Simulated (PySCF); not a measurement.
# Run report: C₇H₁₀, NMR shielding calculation

- system: C₇H₁₀, SMILES C#CC[C@H](C)C=C
- method: GIAO PBE0/pcSseg-1 NMR shielding, non-relativistic, gas phase (PySCF 2.14.0)

The geometry comes from this level: GFN2-xTB. Figures and captions count atoms from 1; the log counts them from 0 in places.

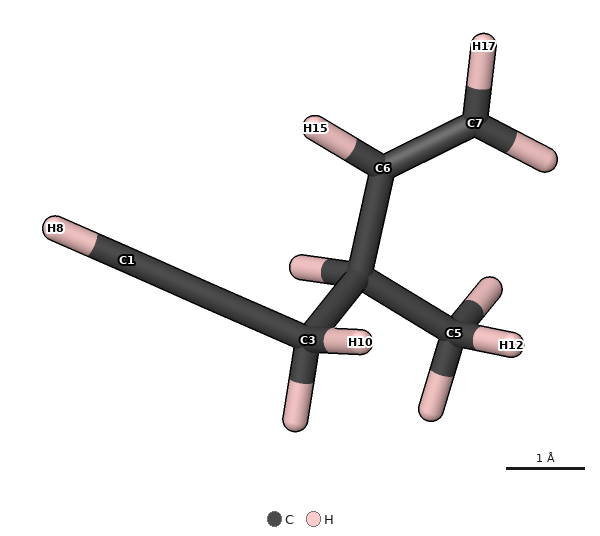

Fig. 1: The input geometry (stick view, seen at a tilt; atoms are numbered from 1 in the order of the input).

**Input file**
```
{"job": {"xc": "PBE0", "basis": "pcSseg-1", "kind": "nmr", "pop": false}, "charge": 0, "multiplicity": 1}
C      2.953038     1.272720    -0.701612
C      2.029996     0.535796    -0.893853
C      0.913709    -0.363750    -1.094194
C      0.016812    -0.463824     0.158846
C     -1.008199    -1.577846    -0.024787
C     -0.589388     0.882820     0.434096
C     -1.874283     1.176148     0.496261
H      3.763403     1.920290    -0.546875
H      1.304674    -1.355647    -1.340351
H      0.315005    -0.011916    -1.939713
H      0.662977    -0.715694     1.010478
H     -1.645818    -1.375631    -0.882815
H     -0.504976    -2.528991    -0.187919
H     -1.631747    -1.670903     0.861039
H      0.147144     1.665231     0.571789
H     -2.650315     0.441966     0.364460
H     -2.209029     2.181260     0.691219
```

The first line tells a small driver script what to run in PySCF; the rest is the geometry in Å.

Hardware: 1 CPU thread, shared host.

Run as:
```bash
OMP_NUM_THREADS=1 python <driver script> task.json out
```

**Output**
```
coarse grid: 13808 points
cycle   1  E = -272.1949302778  dE =  7.836e-01  |g| = 4.508e-01  |ddm| = 3.800e+00
cycle   2  E = -272.2032572820  dE = -8.327e-03  |g| = 4.224e-01  |ddm| = 9.665e-01
cycle   3  E = -272.2498123911  dE = -4.656e-02  |g| = 4.779e-02  |ddm| = 4.107e-01
cycle   4  E = -272.2499266768  dE = -1.143e-04  |g| = 4.302e-02  |ddm| = 7.051e-02
cycle   5  E = -272.2503647129  dE = -4.380e-04  |g| = 1.022e-02  |ddm| = 3.498e-02
cycle   6  E = -272.2503895269  dE = -2.481e-05  |g| = 1.916e-03  |ddm| = 9.961e-03
cycle   7  E = -272.2503904519  dE = -9.250e-07  |g| = 4.080e-04  |ddm| = 1.983e-03
final grid: 132176 points
cycle   8  E = -272.2957347006  dE = -5.321e-05  |g| = 8.155e-03  |ddm| = 4.650e-02
cycle   9  E = -272.2957313981  dE =  3.302e-06  |g| = 8.945e-03  |ddm| = 1.573e-02
cycle  10  E = -272.2957518055  dE = -2.041e-05  |g| = 1.808e-03  |ddm| = 8.714e-03
cycle  11  E = -272.2957525880  dE = -7.825e-07  |g| = 4.457e-04  |ddm| = 1.614e-03
cycle  12  E = -272.2957526294  dE = -4.138e-08  |g| = 1.735e-04  |ddm| = 4.537e-04
cycle  13  E = -272.2957526362  dE = -6.793e-09  |g| = 5.202e-05  |ddm| = 1.508e-04
cycle  14  E = -272.2957526368  dE = -6.446e-10  |g| = 1.356e-05  |ddm| = 5.162e-05
```

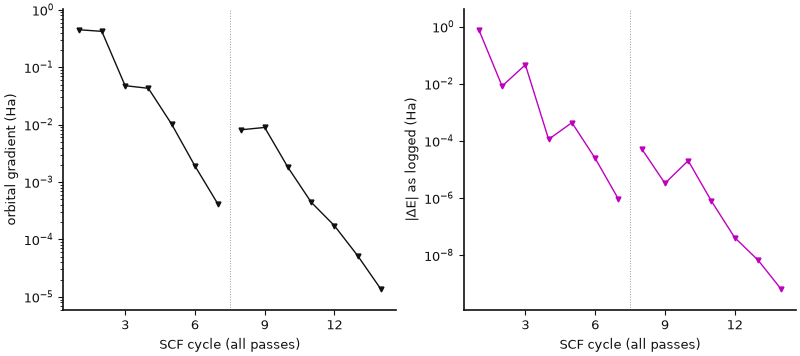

Fig. 2: Convergence of the self-consistent field: orbital gradient and size of the energy change against the SCF cycle. The dotted line marks the change from a coarse to the final integration grid. The first 7 cycles use a coarse grid, the final grid takes over at cycle 8, and the field converges after 14 cycles in all.

```
converged SCF energy = -272.2957526368

GIAO shielding tensors (ppm)
atom      isotropic    diamagn.    paramagn.     s11        s22        s33       span
  0 C      110.643     258.092    -147.449     37.626     41.839    252.463    214.837
  1 C       98.361     260.277    -161.915     -3.381      3.583    294.882    298.263
  2 C      157.460     250.584     -93.124    140.857    154.256    177.267     36.410
  3 C      146.649     247.662    -101.013    140.931    144.733    154.284     13.352
  4 C      168.082     247.637     -79.554    157.101    162.089    185.058     27.956
  5 C       35.491     257.310    -221.819    -89.044     35.916    159.600    248.644
  6 C       69.751     254.322    -184.572    -40.290     77.407    172.135    212.425
  7 H       30.238      34.432      -4.194     24.913     25.198     40.604     15.690
  8 H       29.309      28.651       0.658     23.254     30.122     34.550     11.296
  9 H       29.866      29.334       0.532     25.430     30.109     34.059      8.628
 10 H       29.306      32.306      -2.999     25.603     28.395     33.921      8.318
 11 H       30.851      30.965      -0.115     27.979     28.380     36.194      8.215
 12 H       30.675      29.732       0.942     26.140     29.015     36.869     10.729
 13 H       30.385      30.437      -0.052     26.034     27.892     37.230     11.197
 14 H       24.676      32.955      -8.279     22.019     22.549     29.461      7.442
 15 H       26.470      32.135      -5.666     23.350     24.755     31.304      7.953
 16 H       26.311      29.633      -3.322     23.979     25.023     29.931      5.951
```

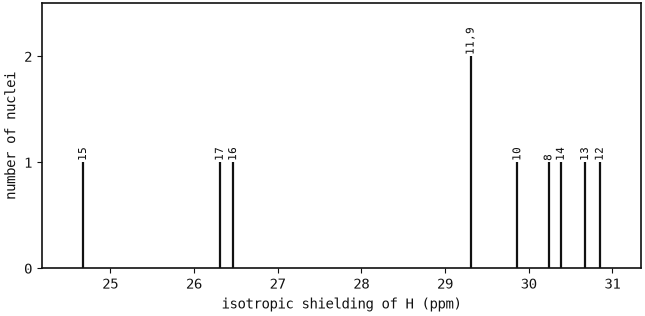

Fig. 3: Isotropic shieldings of the hydrogen nuclei in this fixed geometry, labelled by atom number; shielding grows to the right, so chemical shift grows to the left. The least shielded is H15 (24.7 ppm), the most shielded H12 (30.9 ppm).

**Results in brief**

- outcome: converged
- total energy: −272.295753 hartree
- HOMO: −7.45 eV
- LUMO: 0.40 eV
- dipole moment: 0.70 D
- isotropic shielding, C: 35.5 to 168.1 ppm
- isotropic shielding, H: 24.7 to 30.9 ppm
- wall time: 18 s
- peak memory: 0.77 GiB

Hardware used: one thread of Arm Neoverse V1. The machine was shared with other jobs.
